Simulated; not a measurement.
The electronic bands computed for GaSb wire along [111], 26 atoms a period, H-terminated.

Method: DFT r2SCAN, plane waves, PAW; bands of a perfect wire at the PBE geometry; PAW set soft_1. Run with cutoff 500 eV, 1×1×6 k-mesh, Fermi-Dirac occupations, smearing width 0.05 eV, PAW set soft 1. The program's warnings: k point list ram cut and slots ram shed. Spin-orbit coupling is left out.

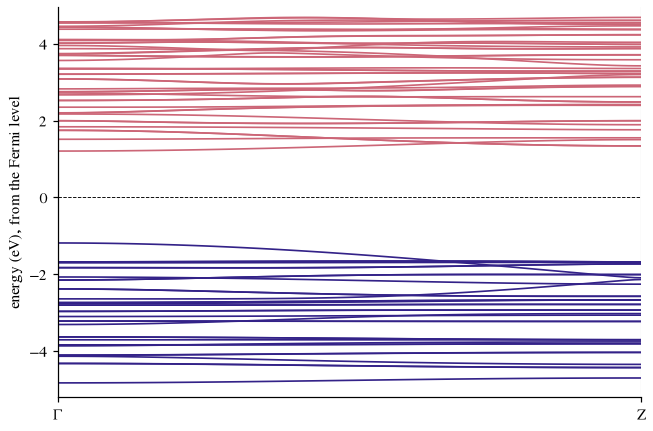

Electronic bands along the path; lines of filled and empty bands in two colours.

**Question.** Read off the main features.

The 394 valence electrons fill 197 bands exactly, which allows a gap. The path shows a direct gap of 2.39 eV (valence top at Γ, conduction bottom at Γ).

Electronic bands along the path, in eV, zero at the Fermi level; v1 is the highest filled band, c1 the lowest empty one:

| point | v4 | v3 | v2 | v1 | c1 | c2 | c3 | c4 |
| --- | --- | --- | --- | --- | --- | --- | --- | --- |
| Γ | -1.70 | -1.68 | -1.68 | -1.19 | 1.21 | 1.52 | 1.75 | 1.75 |
| Z | -1.73 | -1.69 | -1.68 | -1.68 | 1.34 | 1.34 | 1.51 | 1.55 |

The run (SCF and bands, r2SCAN, Ga13Sb13H30, 56 atoms, k-mesh 1×1×6, cutoff 500 eV) took 1.6 h on 4 threads of Arm Neoverse V1, shared host.

[Hosts, paths, dates, database ids (printed as entryN), source tags and the programs' standing remarks are cut or masked in the printed files.]
